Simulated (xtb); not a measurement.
# SnH4O (SMILES [OH][SnH3]): GFN2-xTB

We compute an optimisation with harmonic vibrations of SnH4O. 

The calculation is run with xtb 6.7.1.

3 further runs of the same task are left out: 3 set aside as unsound or not needed.

### Step 1. The molecule

The species is SnH4O (6 atoms), meant as a singlet with charge 0. SMILES: `[OH][SnH3]`. All atoms were displaced at random from a relaxed shape. The run starts from this shape.

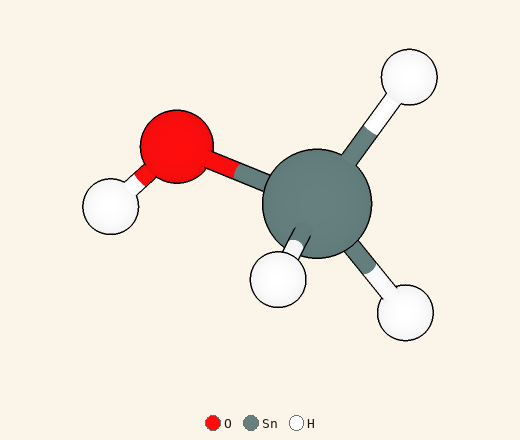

Viewed from a chosen angle; oxygen red, tin teal, hydrogen white.

### Step 2. An optimisation with harmonic vibrations at GFN2-xTB

.CHRG

```
0
```

.UHF

```
0
```

struc.xyz

```xyz
6

O      0.842040    -0.686680     0.908420
Sn    -0.212110     0.396310    -0.178220
H      1.148300    -1.533850     0.560200
H     -1.793160    -0.425970    -0.445430
H      0.459260     0.680320    -1.662560
H     -0.513140     1.792500     0.687120
```

The run is started by

```sh
$ xtb struc.xyz --ohess normal -P 1 > struc.out 2> xtb.err
```

What it wrote:

```text
* xtb version 6.7.1
[...]
          :  # basis functions                  18          :
[...]
          :  # electrons                        14          :
[...]
          :  Hamiltonian                  GFN2-xTB          :
[...]
          :  net charge                          0          :
          :  unpaired electrons                  0          :
[...]
   *** convergence criteria satisfied after 12 iterations ***
[...]
   *** GEOMETRY OPTIMIZATION CONVERGED AFTER 9 ITERATIONS ***
[...]
   *** convergence criteria satisfied after 3 iterations ***
[...]
         ::                     SUMMARY                     ::
         :::::::::::::::::::::::::::::::::::::::::::::::::::::
         :: total energy              -8.175396974947 Eh    ::
         :: gradient norm              0.000312991922 Eh/a0 ::
         :: HOMO-LUMO gap              6.870415496993 eV    ::
         ::.................................................::
         :: SCC energy                -8.207740308670 Eh    ::
         :: -> isotropic ES            0.030295031040 Eh    ::
         :: -> anisotropic ES         -0.000331589764 Eh    ::
         :: -> anisotropic XC         -0.000416201099 Eh    ::
         :: -> dispersion             -0.001948556098 Eh    ::
         :: repulsion energy           0.032343333724 Eh    ::
         :: add. restraining           0.000000000000 Eh    ::
         :: total charge               0.000000000000 e     ::
         :::::::::::::::::::::::::::::::::::::::::::::::::::::
[...]
         7        2.0000           -0.4330152             -11.7829 (HOMO)
         8                         -0.1805320              -4.9125 (LUMO)
[...]
     #   Z          covCN         q      C6AA      α(0)
     1   8 O        1.579    -0.491    22.740     6.435
     2  50 Sn       3.592     0.181   326.393    32.995
     3   1 H        0.821     0.288     0.755     1.364
     4   1 H        0.933    -0.000     3.061     2.735
     5   1 H        0.933    -0.001     3.067     2.738
     6   1 H        0.937     0.023     2.687     2.563
[...]
     #   Z sym  total        # sym  WBO       # sym  WBO       # sym  WBO
 ---------------------------------------------------------------------------
     1   8 O    2.124 --     2 Sn   0.990     3 H    0.906
     2  50 Sn   3.120 --     1 O    0.990     6 H    0.714     5 H    0.705
                             4 H    0.705
     3   1 H    0.917 --     1 O    0.906
     4   1 H    1.000 --     2 Sn   0.705     6 H    0.107     5 H    0.107
     5   1 H    1.000 --     2 Sn   0.705     4 H    0.107     6 H    0.107
     6   1 H    0.999 --     2 Sn   0.714     4 H    0.107     5 H    0.107
 ---------------------------------------------------------------------------
[...]
molecular dipole:
                 x           y           z       tot (Debye)
 q only:       -0.312      -0.000      -0.558
   full:       -0.237      -0.195      -0.599       1.711
molecular quadrupole (traceless):
[...]
 projected vibrational frequencies (cm⁻¹)
eigval :       -0.00    -0.00    -0.00     0.00     0.00     0.00
eigval :      196.93   455.54   468.26   472.19   634.37   672.28
eigval :      679.45   810.05  1583.10  1767.44  1866.76  3674.37
 reduced masses (amu)
   1: 22.29   2: 90.14   3:107.07   4: 98.84   5: 17.84   6: 22.88   7:  2.16   8:  7.93
   9:  4.76  10: 24.47  11:  3.10  12:  2.06  13:  2.08  14:  2.80  15:  1.36  16:  2.29
  17:  2.25  18:  1.88
 IR intensities (km·mol⁻¹)
[...]
         ::                  THERMODYNAMIC                  ::
         :::::::::::::::::::::::::::::::::::::::::::::::::::::
         :: total free energy          -8.172036294425 Eh   ::
         ::.................................................::
         :: total energy               -8.175396974947 Eh   ::
         :: zero point energy           0.030255752765 Eh   ::
         :: G(RRHO) w/o ZPVE           -0.026895072243 Eh   ::
         :: G(RRHO) contrib.            0.003360680521 Eh   ::
         :::::::::::::::::::::::::::::::::::::::::::::::::::::
[...]
          | TOTAL ENERGY               -8.175396974947 Eh   |
          | TOTAL ENTHALPY             -8.139576291449 Eh   |
          | TOTAL FREE ENERGY          -8.172036294425 Eh   |
          | GRADIENT NORM               0.000312982238 Eh/α |
[...]
```

Standard error:

```text
normal termination of xtb
```

It also wrote vibspectrum:

```text
$vibrational spectrum
#  mode     symmetry     wave number   IR intensity    selection rules
#                         cm**(-1)      (km*mol⁻¹)        IR
     1                      -0.00         0.00000          -
     2                      -0.00         0.00000          -
     3                      -0.00         0.00000          -
     4                       0.00         0.00000          -
     5                       0.00         0.00000          -
     6                       0.00         0.00000          -
     7        a            196.93       120.82666         YES
     8        a            455.54        72.06860         YES
     9        a            468.26        84.19654         YES
    10        a            472.19       120.96923         YES
    11        a            634.37       239.57673         YES
    12        a            672.28       185.87755         YES
    13        a            679.45       209.34115         YES
    14        a            810.05       176.92009         YES
    15        a           1583.10       127.16115         YES
    16        a           1767.44       867.59145         YES
    17        a           1866.76       720.96003         YES
    18        a           3674.37         8.79535         YES
$end
```

It also wrote xtbopt.xyz:

```text
6
 energy: -8.175396974947 gnorm: 0.000312991922 xtb: 6.7.1
O            0.85866349758298       -0.66604720166669        0.90196793686359
Sn          -0.30647760277423        0.40548868489975       -0.21652947608131
H            1.11904488731572       -1.52857296445643        0.58736470608063
H           -1.73225655454219       -0.42478086857438       -0.44477139680801
H            0.46284626458993        0.68295581213929       -1.66876630792823
H           -0.47062978191167        1.75358667023267        0.71026438950387
```

Run time: 0.16 s. Hardware: 1 thread of Intel Xeon at 2.70GHz, shared host.

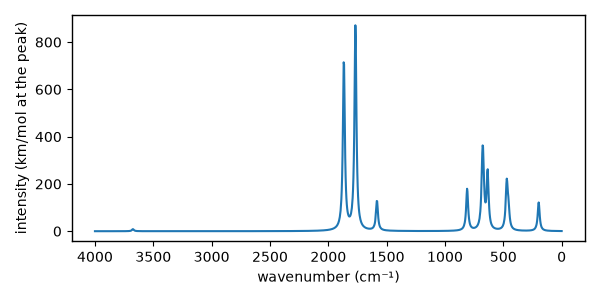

Harmonic infrared spectrum, unscaled, lines broadened by 10 cm⁻¹.

### Step 3. What came out

Level: GFN2-xTB.

| quantity | value |
| --- | --- |
| total energy at the end | -8.17540 Eh |
| dipole moment | 1.71 D |
| HOMO energy | -11.78 eV |
| LUMO energy | -4.91 eV |
| HOMO–LUMO gap | 6.87 eV |
| dispersion energy | -5.12 kJ/mol |
| mean polarisability (D4 model) | 48.8 bohr³ |
| lowest harmonic wavenumber | 197 cm⁻¹ |
| highest harmonic wavenumber | 3674 cm⁻¹ |
| zero-point energy | 79.4 kJ/mol |

**Reading.** At the final geometry: Bond lengths: O1–Sn2 1.938 Å, O1–H3 0.954 Å, Sn2–H4 1.666 Å, Sn2–H5 1.667 Å, Sn2–H6 1.644 Å. Angles: O1–Sn2–H4 108.5°, O1–Sn2–H5 108.5°, O1–Sn2–H6 100.8°, Sn2–O1–H3 118.3°, H4–Sn2–H5 111.0°, H4–Sn2–H6 113.6°, H5–Sn2–H6 113.6°. All 12 modes are real, so the shape is a minimum at this level.
